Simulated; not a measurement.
CH6BrFN2Si (SMILES NC(N)[SiH](F)Br)

```xyz
12

N    -0.4812   -1.4935    0.5064
C     0.1383   -0.1805    0.5759
N     1.5714   -0.1600    0.2608
Si   -0.9951    0.9061   -0.5105
F    -0.9824    0.2054   -2.0012
Br   -0.0901    2.9507   -0.7273
H    -0.4070   -1.8686   -0.4491
H     0.0201   -2.1548    1.1170
H     0.0287    0.1952    1.6191
H     1.9795    0.7577    0.4884
H     1.7179   -0.2882   -0.7513
H    -2.4229    1.0751   -0.0943
```

All numbers below come from RKS PBE/def2-SVP.

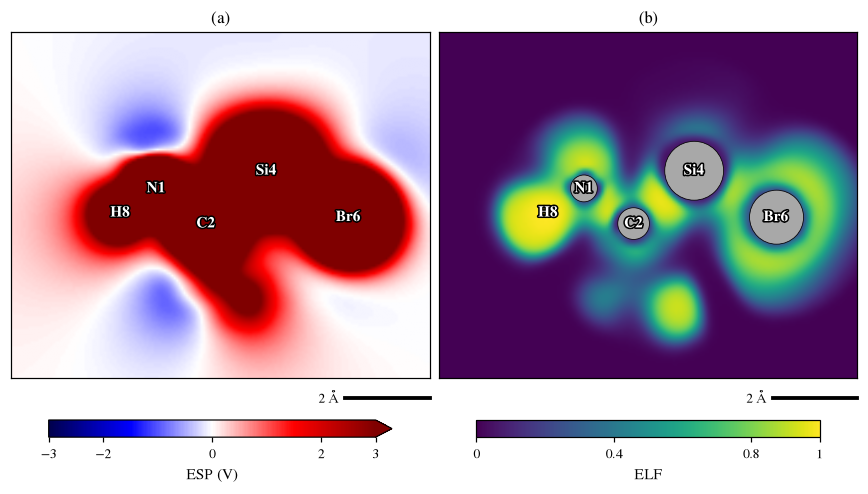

Figure 1. (a) molecular electrostatic potential; (b) electron localisation function on the plane of atoms C2, Si4 and Br6. Grey discs cover the atomic cores in the ELF map.

> Describe what can be read from this map.

The plane passes through N, C, Si, Br and H nuclei. C–N (1.45 Å): the ELF peaks at about 0.95 between the atoms: a covalent bond. C–Si (1.91 Å): the ELF peaks at about 0.95 between the atoms: localised, covalent bonding. Si–Br (2.25 Å): the ELF peaks at about 0.85 between the atoms: a shared but strongly polarised pair. N–H (1.03 Å): the ELF climbs to about 1 towards the hydrogen, as it does in any bond to H: a covalent bond by its length. The ELF also peaks beside Br6 and N1, away from the bonds: lone-pair regions. In this plane, outside the dense part of the molecule, the potential is most negative (−1.0 V) near N1.

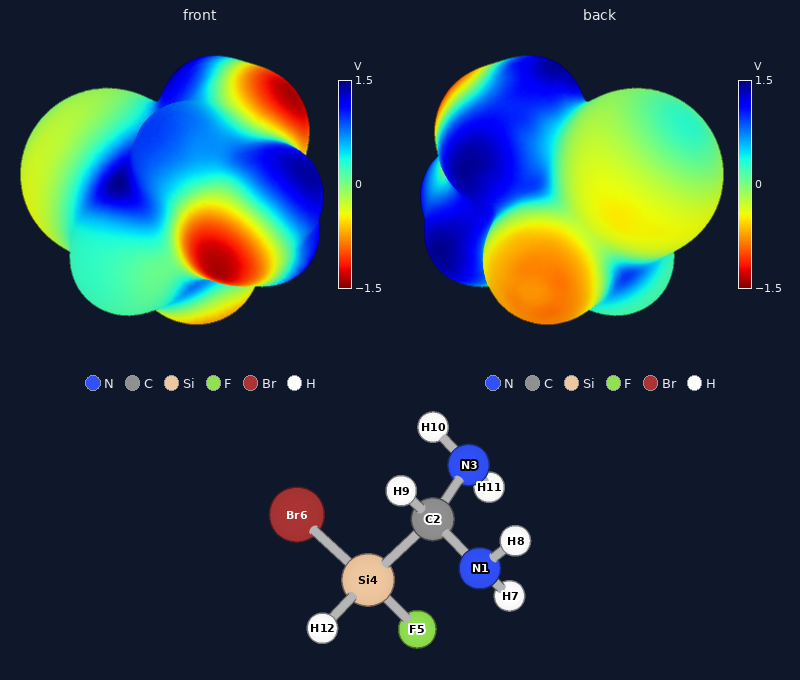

Figure 2. The molecular electrostatic potential painted on the density surface at 0.002 e/bohr³, seen from the front and from behind; the colour scale runs from red (negative) to blue (positive). The bare structure is drawn below in the same view.

> Which sites attract a positive test charge, and which a negative one?

A positive charge is drawn to the negative regions and a negative charge to the positive ones. The most negative region (about −1.4 V) lies over N1 and N3, the most positive (about +1.4 V) over the H and Si atoms. Br6 shows a σ-hole: about +0.3 V at the tip opposite its bond, against about −0.2 V on its flanks.

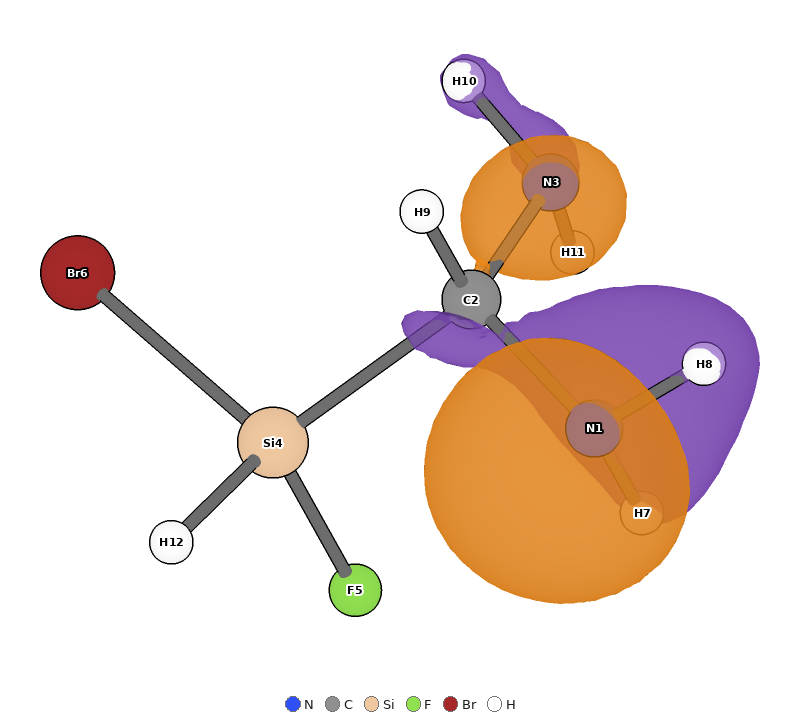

Figure 3. The HOMO−1 at ±0.15 Å⁻³ᐟ² (orange and purple are the two phases), seen at a tilt.

> What is the character of this orbital?

Its weight (Hirshfeld) is mainly on N1 (about 70 %), C2 (about 5 %) and N3 (about 5 %); largely a lone pair of N1. Its energy is −5.99 eV.

Timing: the PBE/def2-SVP relaxation behind this (12 atoms in its input) took 47 s of wall time on 2 threads of Arm Neoverse V2, with a peak memory of 0.19 GiB. The command was `dft run input.yaml --threads 2 --pin off --max-ram 3072MiB --backend cpu --events-out ev --progress --plain --runs-dir out`. The host was shared, so the time is rough. The program was a development build.
